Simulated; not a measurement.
## A ladder of methods for SiHCl3 (SMILES Cl[SiH](Cl)Cl)

SiHCl3 has 5 atoms, charge 0, and is taken as a singlet. SMILES: `Cl[SiH](Cl)Cl`. The coordinates come from a PBE0-D4/def2-TZVP relaxation.

```xyz
5

Cl    1.6909   -0.5714    0.8919
Si   -0.0813   -0.0127    0.0754
Cl    0.0177    1.9337   -0.4913
Cl   -0.4760   -1.1705   -1.5442
H    -1.1513   -0.1791    1.0681
```

Quantity: the energy change with the Si2–Cl4 bond stretched from 2.030 to 2.537 Å, in eV. The values are calculated.

```json
{"level": "HF/STO-3G (restricted)", "kind": "Hartree–Fock", "program": "unnamed code", "value (eV)": "1.56", "less FCI/STO-3G": "+0.40", "CPU time (all runs)": "0.63 s"}
{"level": "PBE/STO-3G (restricted)", "kind": "GGA", "program": "unnamed code", "value (eV)": "0.99", "less FCI/STO-3G": "-0.17", "CPU time (all runs)": "4.1 s"}
{"level": "BHLYP/STO-3G (restricted)", "kind": "global hybrid", "program": "unnamed code", "value (eV)": "1.33", "less FCI/STO-3G": "+0.17", "CPU time (all runs)": "4.1 s"}
{"level": "PBE0/STO-3G (restricted)", "kind": "global hybrid", "program": "unnamed code", "value (eV)": "1.22", "less FCI/STO-3G": "+0.06", "CPU time (all runs)": "4.3 s"}
{"level": "wB97M-V/STO-3G (restricted)", "kind": "range-separated hybrid", "program": "unnamed code", "value (eV)": "1.33", "less FCI/STO-3G": "+0.17", "CPU time (all runs)": "66 s"}
{"level": "RPA@PBE/STO-3G (restricted)", "kind": "RPA", "program": "unnamed code", "value (eV)": "0.96", "less FCI/STO-3G": "-0.20", "CPU time (all runs)": "6.5 s"}
{"level": "MP2/STO-3G (restricted)", "kind": "perturbation theory", "program": "unnamed code", "value (eV)": "1.31", "less FCI/STO-3G": "+0.15", "CPU time (all runs)": "0.76 s"}
{"level": "CCSDT(Q)/STO-3G (restricted)", "kind": "coupled cluster or CI", "program": "unnamed code", "value (eV)": "1.16", "less FCI/STO-3G": "0.00", "CPU time (all runs)": "1.7 s"}
{"level": "FCI/STO-3G", "kind": "exact in the basis", "program": "unnamed code", "value (eV)": "1.16", "less FCI/STO-3G": "0.00", "CPU time (all runs)": "34 s"}
```

FCI/STO-3G is exact within its basis and frozen core, so for wave-function methods in that basis the difference is their error; functionals converge differently with the basis, so for them it is only a difference. The first shape isn't each level's own minimum. The values span 0.96 to 1.56 eV. All rows use very small basis sets, so none should be taken for the real molecule's value. Times are those of the runs behind each value, whatever else they computed, on shared processors: orders of magnitude only.

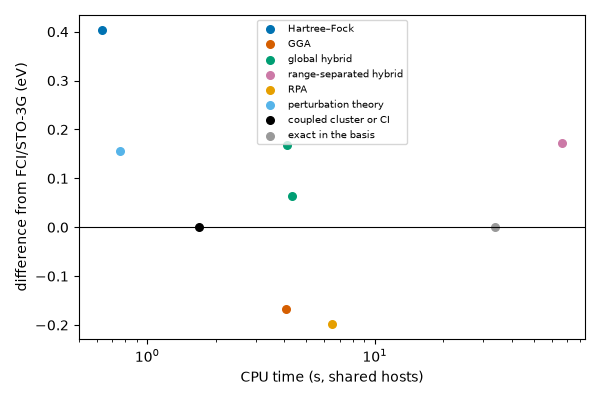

Difference from FCI/STO-3G against processor time, one point a level.
